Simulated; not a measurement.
# Amorphous silicon: distribution of bond angles

Amorphous silicon at 2.25 g/cm³. 169 atoms were held at 2500 K as a melt, then quenched to 300 K at 20 K/ps, with the modified Tersoff potential of Kumagai and co-workers (2007). After that cell and atoms were relaxed with PBE.

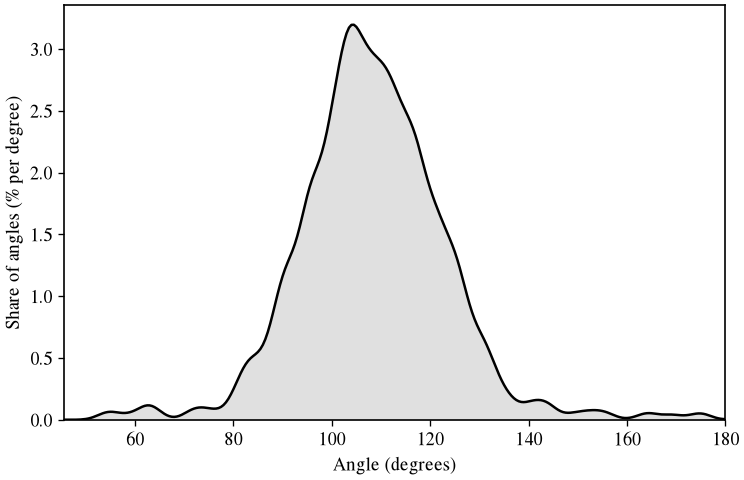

The Si–Si–Si angles average 108.4° with a standard deviation of 14.9°; 89 % of the atoms have four neighbours, 9 % five and 1 % three. The curve is smoothed by 2°.

Unless a measurement is named, the values are calculated.

Measured cost: 17 min on 4 threads of Arm Neoverse V1, shared host (cell relaxation, PBE, Si, 169 atoms, k-mesh 1×1×1, cutoff 420 eV).
